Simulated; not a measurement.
Run report: InH$_{4}$O$_{3}$F, geometry relaxation

The run: geometry relaxation of InH$_{4}$O$_{3}$F. Method and program: RKS PBE-D4/def2-SVP.

The input holds or restrains some coordinates. It belongs to a series of runs on one base structure; here: pulled along the bonds that form and break, towards end B. Figures and captions count atoms from 1; the log counts them from 0 in places.

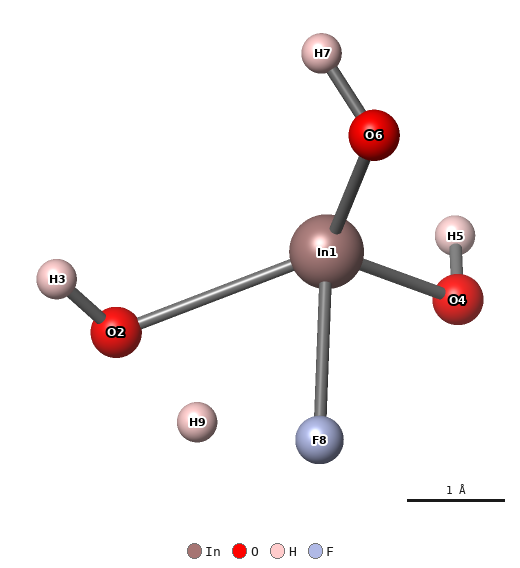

*The structure as given in the input (ball-and-stick view, seen at a tilt; atoms are numbered from 1 in the order of the input). Sticks mark near contacts.*

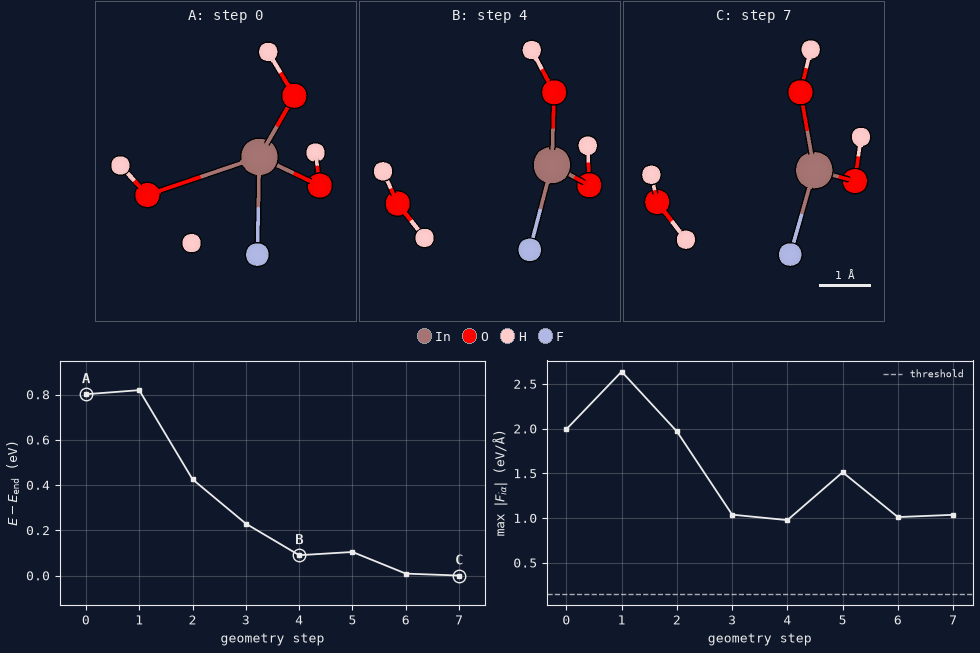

*Frames of the restrained relaxation (ball-and-stick view, seen at a tilt) above the curves, on which the letters mark them (the first geometry is step 0 here and step 1 in the log).*

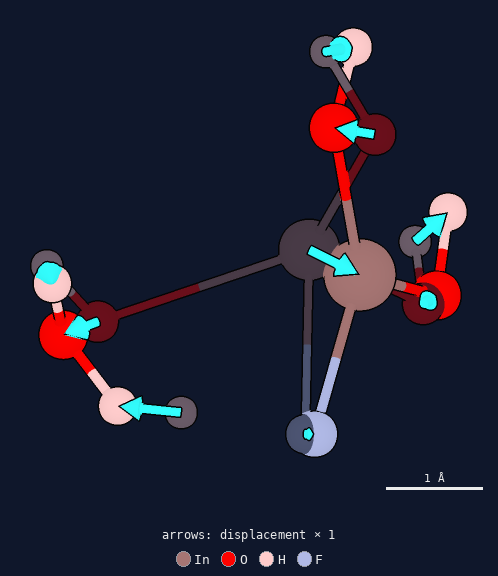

*Start (faint) and end (solid) with the displacements as teal arrows, at true length (ball-and-stick view, seen at a tilt). The two geometries are laid on each other by the best rigid fit.*

H9 moves most after the best rigid fit: 0.68 Å. By element the largest moves are H 0.68 Å, In 0.61 Å, O 0.44 Å, F 0.11 Å. Among the contacts that change: In1–O2 2.340 → 3.171 Å, O2–H9 1.449 → 0.994 Å, In1–F8 2.200 → 1.939 Å, O2–H3 1.010 → 0.977 Å. New bonds form: O2–H9 (1.45 → 0.99 Å). Bonds break: In1–O2 (2.34 → 3.17 Å). Among the angles that change: O4–In1–F8 96.8° → 114.4°, O4–In1–O6 120.0° → 135.2°, O6–In1–F8 101.3° → 110.0°. After 7 geometry steps the energy has fallen by 0.801 eV. Largest force component: 2 eV/Å at the start, 1 eV/Å at the end. (Atoms are counted from 1 in the order of the input.)

The input that produced these results follows, with the program's output.

### The input
```yaml
crystal:
  periodic: [false, false, false]
  atoms:
    - { symbol: In, position_ang: [0.0, 0.0, 0.0] }
    - { symbol: O, position_ang: [0.0, 0.0, 2.34] }
    - { symbol: H, position_ang: [-0.9095, -0.2814, 2.6771] }
    - { symbol: O, position_ang: [1.7233, 0.0, -0.995] }
    - { symbol: H, position_ang: [2.0232, -0.9519, -1.1499] }
    - { symbol: O, position_ang: [-1.7233, 0.0, -0.995] }
    - { symbol: H, position_ang: [-2.233, -0.8467, -0.7865] }
    - { symbol: F, position_ang: [0.0986, 2.0854, 0.6937] }
    - { symbol: H, position_ang: [0.0642, 1.3585, 1.8404] }
basis:
  gaussian: { orbitals: def2-SVP }
hamiltonian:
  xc: pbe
  dispersion: d4
relax:
  f_tol: 0.15
  max_steps: 25
  restrain:
    - { distance: [0, 7], at: 1.9, k: 30.0 }
    - { distance: [8, 1], at: 1.01, k: 30.0 }
    - { distance: [0, 1], at: 3.19, k: 30.0 }
    - { distance: [8, 7], at: 2.12, k: 30.0 }
```

Command:
```bash
dft run input.yaml --threads 2 --pin off --max-ram 3072MiB --backend cpu --events-out ev --progress --plain --runs-dir out
```

### Log
```
The last accepted step is kept in [file] (removed where the run ends without a failure and the disk answers)
Engine: dft, aarch64-unknown-linux-gnu
Functional definition: PBE
  parameter kappa = 0.804
  parameter beta = 0.06672455060314922
  exchange = pbe_x(kappa = kappa, mu = beta*pi^2/3)
  correlation = pbe_c(beta = beta)
1125 factors; their error is unknown
mean field evaluation 1: about -14062.5965 eV, gradient 1.0e2 eV
mean field evaluation 2: about -13924.9455 eV, gradient 2.5e2 eV
mean field evaluation 4: about -14078.9185 eV, gradient 3.7e1 eV
mean field evaluation 8: about -14081.4530 eV, gradient 1.2e0 eV
mean field evaluation 16: about -14081.4243 eV, gradient 7.2e-4 eV
mean field -14081.42433718 eV, -517.4827996593 hartree, gradient 3.3e-5 eV, S^2 0.000000; 0 other end points of the search recorded, 0 dependent functions left out
the calculation of the forces begins
reference -14081.42439358 eV, -517.4828017319 hartree; 29, 29 occupied and 73, 73 virtual orbitals, 1125 factors
relax step   1: F+E_penalty+E_count = -14081.56925684 eV  Δ(F+E_penalty+E_count) = +0.000e0 eV  max|allowed force component| = 1.994e0 eV/Å  E_restraint = 23.78328960 eV  max|allowed force component, restraints' pulls added| = 2.543e1 eV/Å  Δτ_max = 0.0000 Å  (29 SCF iters, accepted)
  distance In 0 - F 7 = 2.2000 Å
  distance H 8 - O 1 = 1.4489 Å
  distance In 0 - O 1 = 2.3400 Å
  distance H 8 - F 7 = 1.3581 Å
these checks for a lower state are left out or cut short: starts, cluster_reference, orbital_swaps, neighbouring_geometries, increment
1125 factors; their error is unknown
mean field -14081.41089686 eV, -517.4823057365 hartree, gradient 1.9e-5 eV, S^2 0.000000; 0 other end points of the search recorded, 0 dependent functions left out
the calculation of the forces begins
reference -14081.41095288 eV, -517.4823077951 hartree; 29, 29 occupied and 73, 73 virtual orbitals, 1125 factors
relax step   2: F+E_penalty+E_count = -14081.55124596 eV  Δ(F+E_penalty+E_count) = +1.801e-2 eV  max|allowed force component| = 2.638e0 eV/Å  E_restraint = 9.51094359 eV  max|allowed force component, restraints' pulls added| = 1.676e1 eV/Å  Δτ_max = 0.1949 Å  (35 SCF iters, accepted)
  distance In 0 - F 7 = 2.1120 Å
  distance H 8 - O 1 = 1.2482 Å
  distance In 0 - O 1 = 2.6498 Å
  distance H 8 - F 7 = 1.6295 Å
these checks for a lower state are left out or cut short: starts, cluster_reference, orbital_swaps, neighbouring_geometries, increment
1125 factors; their error is unknown
mean field evaluation 32: about -14081.8064 eV, gradient 3.0e-5 eV
mean field -14081.80641985 eV, -517.4968409383 hartree, gradient 1.7e-5 eV, S^2 0.000000; 0 other end points of the search recorded, 0 dependent functions left out
the calculation of the forces begins
reference -14081.80647516 eV, -517.4968429708 hartree; 29, 29 occupied and 73, 73 virtual orbitals, 1125 factors
relax step   3: F+E_penalty+E_count = -14081.94510581 eV  Δ(F+E_penalty+E_count) = -3.939e-1 eV  max|allowed force component| = 1.969e0 eV/Å  E_restraint = 2.45865314 eV  max|allowed force component, restraints' pulls added| = 7.143e0 eV/Å  Δτ_max = 0.1948 Å  (35 SCF iters, accepted)
  distance In 0 - F 7 = 2.0256 Å
  distance H 8 - O 1 = 1.0686 Å
  distance In 0 - O 1 = 2.8688 Å
  distance H 8 - F 7 = 1.9163 Å
these checks for a lower state are left out or cut short: starts, cluster_reference, orbital_swaps, neighbouring_geometries, increment
1125 factors; their error is unknown
mean field -14082.00382839 eV, -517.5040955685 hartree, gradient 1.3e-5 eV, S^2 0.000000; 0 other end points of the search recorded, 0 dependent functions left out
the calculation of the forces begins
reference -14082.00388244 eV, -517.5040975544 hartree; 29, 29 occupied and 73, 73 virtual orbitals, 1125 factors
relax step   4: F+E_penalty+E_count = -14082.14110279 eV  Δ(F+E_penalty+E_count) = -1.960e-1 eV  max|allowed force component| = 1.038e0 eV/Å  E_restraint = 0.12632681 eV  max|allowed force component, restraints' pulls added| = 2.273e0 eV/Å  Δτ_max = 0.1943 Å  (35 SCF iters, accepted)
  distance In 0 - F 7 = 1.9414 Å
  distance H 8 - O 1 = 0.9729 Å
  distance In 0 - O 1 = 3.1174 Å
  distance H 8 - F 7 = 2.1124 Å
these checks for a lower state are left out or cut short: starts, cluster_reference, orbital_swaps, neighbouring_geometries, increment
1125 factors; their error is unknown
mean field -14082.14382775 eV, -517.5092404498 hartree, gradient 1.2e-5 eV, S^2 0.000000; 0 other end points of the search recorded, 0 dependent functions left out
the calculation of the forces begins
reference -14082.14388206 eV, -517.5092424458 hartree; 29, 29 occupied and 73, 73 virtual orbitals, 1125 factors
relax step   5: F+E_penalty+E_count = -14082.28049296 eV  Δ(F+E_penalty+E_count) = -1.394e-1 eV  max|allowed force component| = 9.773e-1 eV/Å  E_restraint = 0.06907427 eV  max|allowed force component, restraints' pulls added| = 1.065e0 eV/Å  Δτ_max = 0.1999 Å  (34 SCF iters, accepted)
  distance In 0 - F 7 = 1.9446 Å
  distance H 8 - O 1 = 0.9902 Å
  distance In 0 - O 1 = 3.1431 Å
  distance H 8 - F 7 = 2.1157 Å
these checks for a lower state are left out or cut short: starts, cluster_reference, orbital_swaps, neighbouring_geometries, increment
1125 factors; their error is unknown
mean field -14082.12997038 eV, -517.5087312009 hartree, gradient 2.4e-5 eV, S^2 0.000000; 0 other end points of the search recorded, 0 dependent functions left out
the calculation of the forces begins
reference -14082.13002427 eV, -517.5087331813 hartree; 29, 29 occupied and 73, 73 virtual orbitals, 1125 factors
relax step   6: F+E_penalty+E_count = -14082.26620166 eV  Δ(F+E_penalty+E_count) = +1.429e-2 eV  max|allowed force component| = 1.513e0 eV/Å  E_restraint = 0.02796665 eV  max|allowed force component, restraints' pulls added| = 1.513e0 eV/Å  Δτ_max = 0.1919 Å  (35 SCF iters, accepted)
  distance In 0 - F 7 = 1.9404 Å
  distance H 8 - O 1 = 1.0060 Å
  distance In 0 - O 1 = 3.1882 Å
  distance H 8 - F 7 = 2.1345 Å
these checks for a lower state are left out or cut short: starts, cluster_reference, orbital_swaps, neighbouring_geometries, increment
1125 factors; their error is unknown
mean field evaluation 64: about -14082.2248 eV, gradient 2.3e-5 eV
mean field -14082.22475729 eV, -517.5122145557 hartree, gradient 2.4e-5 eV, S^2 0.000000; 0 other end points of the search recorded, 0 dependent functions left out
the calculation of the forces begins
reference -14082.22481048 eV, -517.5122165102 hartree; 29, 29 occupied and 73, 73 virtual orbitals, 1125 factors
relax step   7: F+E_penalty+E_count = -14082.36178722 eV  Δ(F+E_penalty+E_count) = -9.559e-2 eV  max|allowed force component| = 1.011e0 eV/Å  E_restraint = 0.03236390 eV  max|allowed force component, restraints' pulls added| = 3.384e-1 eV/Å  Δτ_max = 0.2000 Å  (34 SCF iters, accepted)
  distance In 0 - F 7 = 1.9395 Å
  distance H 8 - O 1 = 0.9936 Å
  distance In 0 - O 1 = 3.1723 Å
  distance H 8 - F 7 = 2.1158 Å
these checks for a lower state are left out or cut short: starts, cluster_reference, orbital_swaps, neighbouring_geometries, increment
1125 factors; their error is unknown
mean field -14082.23330818 eV, -517.5125287952 hartree, gradient 1.1e-5 eV, S^2 0.000000; 0 other end points of the search recorded, 0 dependent functions left out
the calculation of the forces begins
reference -14082.23336123 eV, -517.5125307445 hartree; 29, 29 occupied and 73, 73 virtual orbitals, 1125 factors
relax step   8: F+E_penalty+E_count = -14082.37040791 eV  Δ(F+E_penalty+E_count) = -8.621e-3 eV  max|allowed force component| = 1.037e0 eV/Å  E_restraint = 0.03178062 eV  max|allowed force component, restraints' pulls added| = 7.665e-2 eV/Å  Δτ_max = 0.1160 Å  (30 SCF iters, accepted)
  distance In 0 - F 7 = 1.9387 Å
  distance H 8 - O 1 = 0.9937 Å
  distance In 0 - O 1 = 3.1714 Å
  distance H 8 - F 7 = 2.1167 Å
1125 factors; their error is unknown
mean field -14082.23330818 eV, -517.5125287952 hartree, gradient 1.1e-5 eV, S^2 0.000000; 1 other end points of the search recorded, 0 dependent functions left out
the calculation of the forces begins
reference -14082.23336123 eV, -517.5125307445 hartree; 29, 29 occupied and 73, 73 virtual orbitals, 1125 factors
Total energy: -14082.37046095 eV, -517.5175690664 hartree
Atom 0 at     0.105872     0.428275    -0.413162 Å, force    -0.135798    -1.036666    -0.061498 eV/Å
Atom 1 at    -0.162878     0.123513     2.732127 Å, force     0.163465     0.469186    -0.689486 eV/Å
Atom 2 at    -1.139027     0.095284     2.692584 Å, force     0.004789     0.020402     0.000653 eV/Å
Atom 3 at     1.878709    -0.149486    -1.160506 Å, force     0.076651     0.033620     0.001454 eV/Å
Atom 4 at     1.804656    -1.035408    -1.565767 Å, force    -0.040799    -0.026359    -0.003990 eV/Å
Atom 5 at    -1.803464    -0.191328    -0.612774 Å, force    -0.001401     0.041804     0.033302 eV/Å
Atom 6 at    -1.830788    -1.044036    -1.087974 Å, force     0.010350    -0.041227    -0.030787 eV/Å
Atom 7 at     0.163651     2.081909     0.597152 Å, force     0.044761     0.923943     0.670545 eV/Å
Atom 8 at     0.026770     1.055175     2.443119 Å, force    -0.122018    -0.384702     0.079808 eV/Å
Dipole moment:    -0.262098    -0.549531    -0.390106 e Å
```

### Trajectory as extended XYZ (Å, eV, eV/Å), 8 frames, from step=1 to step=8
```
9
Properties=species:S:1:pos:R:3:forces:R:3 step=1 energy=-14081.56926
In    0.0000    0.0000    0.0000    0.1749   0.7928   0.9168
O     0.0000    0.0000    2.3400   -0.5981   1.5143  -1.5038
H    -0.9095   -0.2814    2.6771    1.0229   0.7653  -0.5327
O     1.7233    0.0000   -0.9950    0.9673  -1.6249  -0.2576
H     2.0232   -0.9519   -1.1499   -0.3409   1.3311   0.1731
O    -1.7233    0.0000   -0.9950   -1.3657  -1.4932   0.2418
H    -2.2330   -0.8467   -0.7865    0.5886   1.1980  -0.3526
F     0.0986    2.0854    0.6937   -0.0669  -1.6289   1.9937
H     0.0642    1.3585    1.8404   -0.3822  -0.8545  -0.6786
9
Properties=species:S:1:pos:R:3:forces:R:3 step=2 energy=-14081.55125
In    0.0044    0.0821   -0.1509    0.1002   1.3407   1.5711
O     0.0102    0.0838    2.4989   -0.0882   2.1943  -2.3721
H    -0.9110   -0.2744    2.6767    0.7529   1.1293  -0.3028
O     1.7458   -0.0063   -1.0075    1.5549  -1.1403  -0.5096
H     2.0223   -0.9480   -1.1493   -0.0639   0.6665   0.0176
O    -1.7467   -0.0056   -1.0059   -1.6613  -1.0242  -0.1095
H    -2.2311   -0.8432   -0.7871    0.2440   0.6094  -0.2352
F     0.0976    2.0616    0.5795   -0.1097  -1.1377   0.9736
H     0.0520    1.2139    1.9705   -0.7289  -2.6380   0.9670
9
Properties=species:S:1:pos:R:3:forces:R:3 step=3 energy=-14081.94511
In    0.0073    0.1623   -0.2668   -0.0002   1.0664   1.2461
O     0.0161    0.1364    2.6018   -0.1963   1.0934  -1.7008
H    -0.9044   -0.2541    2.6743    0.8393   1.1973  -0.2199
O     1.7737   -0.0159   -1.0162    1.6428  -0.5227  -0.4784
H     2.0251   -0.9478   -1.1510    0.1465  -0.0751  -0.0995
O    -1.7731   -0.0135   -1.0111   -1.5189  -0.4013  -0.3236
H    -2.2323   -0.8434   -0.7885   -0.0768  -0.0791  -0.0535
F     0.0965    2.0500    0.4625   -0.1195  -0.3094   0.6003
H     0.0345    1.0899    2.1198   -0.7170  -1.9694   1.0294
9
Properties=species:S:1:pos:R:3:forces:R:3 step=4 energy=-14082.14110
In    0.0115    0.2828   -0.4192    0.0020  -0.6067   0.0542
O     0.0229    0.1479    2.6952   -0.0615  -0.9870  -0.3975
H    -0.8957   -0.2075    2.6872    0.3327   0.5884  -0.0006
O     1.8565   -0.0382   -1.0337    0.6088  -0.0144  -0.0908
H     2.0496   -0.9788   -1.1674    0.0658  -0.3553  -0.1072
O    -1.8472   -0.0232   -1.0247   -0.5470   0.0964  -0.1422
H    -2.2477   -0.8739   -0.7888   -0.0012  -0.3402   0.0584
F     0.0879    2.0351    0.4129   -0.0705   1.0385   0.8487
H     0.0058    1.0196    2.2633   -0.3292   0.5804  -0.2231
9
Properties=species:S:1:pos:R:3:forces:R:3 step=5 energy=-14082.28049
In    0.0716    0.3509   -0.4783   -0.1935  -0.6843   0.2008
O    -0.0484    0.1168    2.6537   -0.7200  -0.0777  -0.4974
H    -1.0160   -0.0971    2.7477    0.8265   0.3976  -0.0763
O     1.9020   -0.0759   -1.1095    0.4669  -0.2573  -0.1188
H     1.9890   -1.0189   -1.3537   -0.0360   0.0411  -0.0419
O    -1.8333   -0.0395   -0.9348   -0.4321  -0.2171   0.0181
H    -2.1076   -0.9695   -0.7942    0.2012   0.1040  -0.0639
F     0.1230    2.0268    0.5068   -0.0182   0.9773   0.6580
H    -0.0368    1.0703    2.3871   -0.0948  -0.2835  -0.0786
9
Properties=species:S:1:pos:R:3:forces:R:3 step=6 energy=-14082.26620
In    0.0876    0.4635   -0.4925   -0.2342  -1.1742  -0.0745
O    -0.1133    0.0479    2.6621   -0.9544   0.8626  -0.7044
H    -1.1078    0.0202    2.7988    1.1806   0.1056  -0.2146
O     1.9177   -0.1112   -1.0898    0.0465  -0.6503  -0.2434
H     1.8954   -1.0398   -1.4408   -0.0525   0.6602   0.2225
O    -1.8418   -0.0568   -0.8165   -0.1334  -1.4568  -0.0018
H    -1.9498   -1.0645   -0.8480    0.2890   1.5127  -0.0017
F     0.1309    2.1172    0.5218    0.0359   0.9028   0.7071
H     0.0246    0.9874    2.3297   -0.1776  -0.7626   0.3108
9
Properties=species:S:1:pos:R:3:forces:R:3 step=7 energy=-14082.36179
In    0.1040    0.4152   -0.4364   -0.1170  -1.0113  -0.0372
O    -0.1691    0.1018    2.7086    0.1510   0.5945  -0.7316
H    -1.1436    0.0922    2.7068   -0.1787  -0.1315   0.0317
O     1.9152   -0.1455   -1.1079   -0.0401  -0.0202  -0.0169
H     1.8361   -0.9900   -1.5938    0.0097  -0.0232  -0.0147
O    -1.8250   -0.1453   -0.6380    0.0316  -0.3384  -0.1190
H    -1.8708   -1.0677   -0.9817    0.0301   0.3332   0.1025
F     0.2028    2.0713    0.5681    0.0209   0.9320   0.6939
H    -0.0062    1.0319    2.3991    0.0925  -0.3351   0.0913
9
Properties=species:S:1:pos:R:3:forces:R:3 step=8 energy=-14082.37041
In    0.1059    0.4283   -0.4132   -0.1358  -1.0367  -0.0615
O    -0.1629    0.1235    2.7321    0.1635   0.4692  -0.6895
H    -1.1390    0.0953    2.6926    0.0048   0.0204   0.0007
O     1.8787   -0.1495   -1.1605    0.0767   0.0336   0.0015
H     1.8047   -1.0354   -1.5658   -0.0408  -0.0264  -0.0040
O    -1.8035   -0.1913   -0.6128   -0.0014   0.0418   0.0333
H    -1.8308   -1.0440   -1.0880    0.0103  -0.0412  -0.0308
F     0.1637    2.0819    0.5972    0.0448   0.9239   0.6705
H     0.0268    1.0552    2.4431   -0.1220  -0.3847   0.0798
```

### Summary

```tsv
quantity	value
outcome	converged under the restraints of the input
total energy	−14082.3705 eV
mean-field energy	−14082.2334 eV
largest force (length of the vector) at the end, held atoms and coordinates included	1.142 eV/Å
hardware	2 threads of Arm Neoverse V2, 24 GiB of memory available, shared host
wall time	16 s (CPU time 30 s)
peak memory	0.14 GiB
```
